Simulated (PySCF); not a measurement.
C6H12N2Si

The calculation's input:

```
{"job": {"kind": "nmr", "xc": "PBE0", "basis": "pcSseg-1"}, "charge": 0, "multiplicity": 1}
C      2.978288     0.571353    -0.917871
C      1.687040     0.559722    -0.604364
C      1.027207    -0.466555     0.203193
C      1.848122    -1.640152     0.656781
N     -0.192414    -0.469180     0.566005
C     -1.151260     0.523963     0.260491
Si    -2.070660    -0.084231    -1.335076
C     -2.171784     0.588692     1.328183
N     -2.872950     1.621740     1.489967
H      3.401802     1.356117    -1.522838
H      3.663748    -0.189343    -0.586031
H      1.054228     1.357000    -0.971517
H      2.286678    -2.151541    -0.197909
H      1.210547    -2.330493     1.200702
H      2.651523    -1.307852     1.312037
H     -0.766486     1.532251     0.064034
H     -1.059585    -0.139624    -2.394166
H     -3.130522     0.874426    -1.631010
H     -2.594577    -1.423426    -1.079135
H     -2.248522    -0.333801     1.918751
H     -3.559345     1.567876     2.239302
```

Launched as:

```sh
OMP_NUM_THREADS=1 python probes_run.py task.json out
```

Geometry: GFN2-xTB.

These are results of PBE0/pcSseg-1, SCF density, gas phase, non-relativistic (PySCF), not measurements.

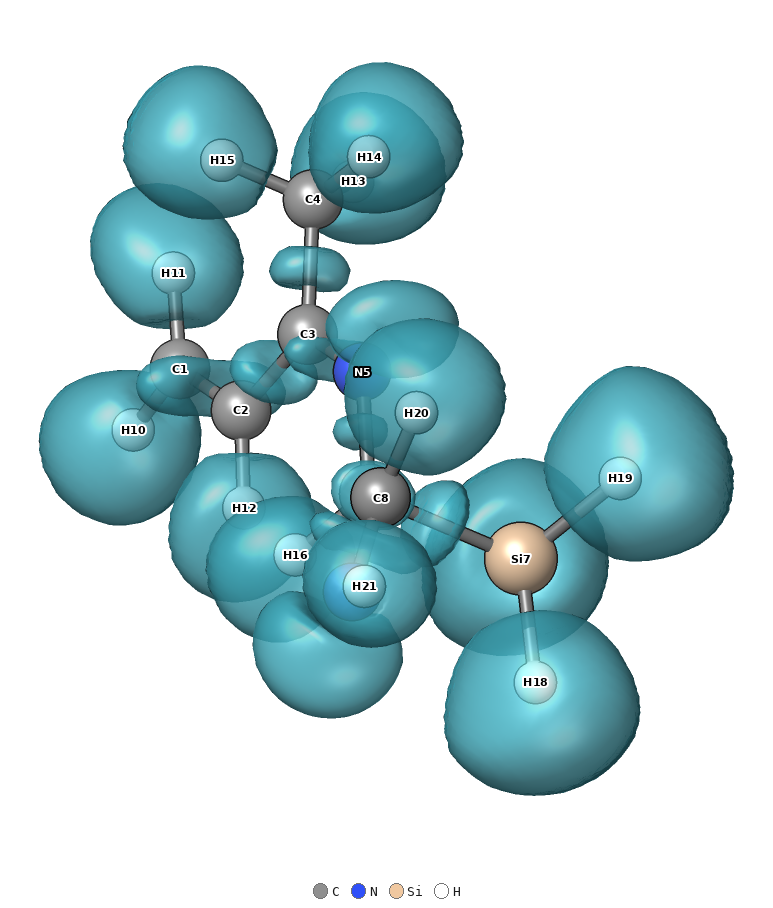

Figure 1. Isosurface of the electron localisation function at 0.85 (cyan), seen at an oblique angle. Core shells and regions of very low density are left out.

Question: Describe the localisation domains.

Answer: The surface consists of four regions between bonded C–C atoms (shared pairs), three regions between bonded C–N atoms (shared pairs), one region between bonded C–Si atoms (shared pairs), twelve regions around hydrogen nuclei and two lobes on N, pointing away from the bonds (lone pairs). Profiles from the grid: C–N (1.26 Å): the ELF peaks at about 0.90 between the atoms: a short, multiple covalent bond. C–C (1.33 Å): the ELF peaks at about 0.95 between the atoms; a short, multiple covalent bond.

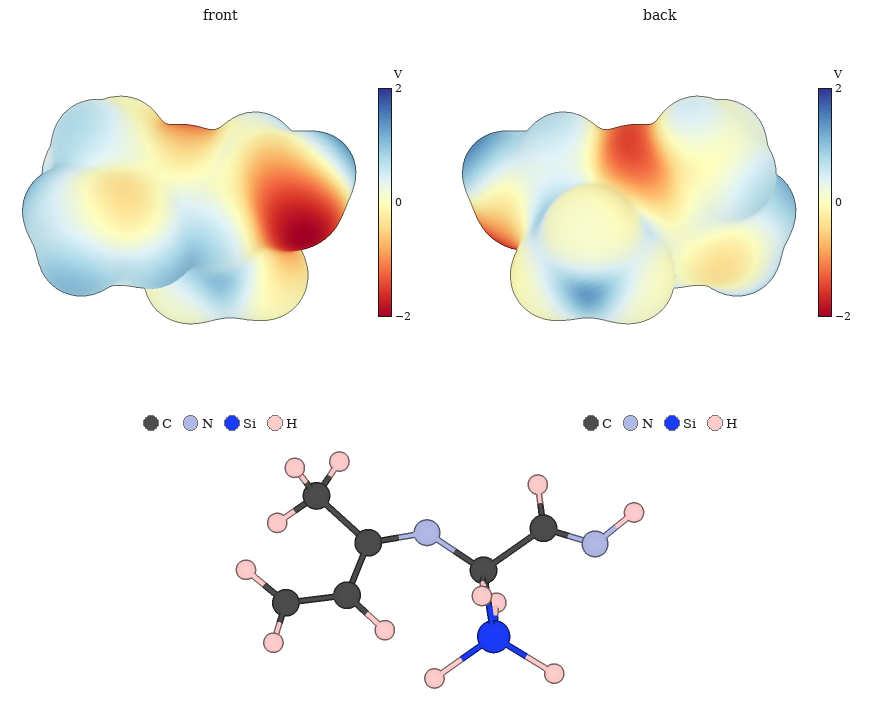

Figure 2. The molecular electrostatic potential painted on the density surface at 0.002 e/bohr³, seen from the front and from behind; red is negative and blue positive. The bare structure is drawn below in the same view.

Question: Which sites attract a positive test charge, and which a negative one?

Answer: A positive charge is drawn to the negative regions and a negative charge to the positive ones. The most negative region (about −1.9 V) lies over N9, the most positive (about +1.3 V) over Si7 and H21. N9 is a likely acceptor of a hydrogen bond.

Question: What dipole moment does the calculation give?

Answer: Its dipole moment is 1.73 D.

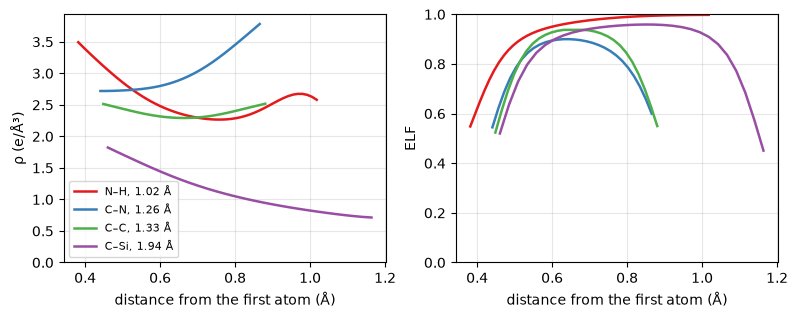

Figure 3. Total electron density and ELF along straight lines between neighbouring atoms. The curves leave out the atomic cores.

Question: What kind of bonding do the profiles show?

Answer: N–H (1.02 Å): the density is about 2.8 e/Å³ at the midpoint; the ELF climbs to about 1 towards the hydrogen, as it does in any bond to H: an ordinary covalent bond to hydrogen.
C–N (1.26 Å): the density is about 2.8 e/Å³ at the midpoint; the ELF peaks at about 0.90 between the atoms (a short, multiple covalent bond).
C–C (1.33 Å): the density is about 2.3 e/Å³ at the midpoint; the ELF peaks at about 0.95 between the atoms (a short, multiple covalent bond).
C–Si (1.94 Å): the density is about 0.85 e/Å³ at the midpoint; the ELF peaks at about 0.95 between the atoms, as expected for a covalent bond.

Cost: the PBE0/pcSseg-1 NMR shielding run behind this (21 atoms in its input) took 89 s (wall time) on one thread of Arm Neoverse N1, with a peak memory of 0.99 GiB. The host was shared with other jobs, which can slow a run.
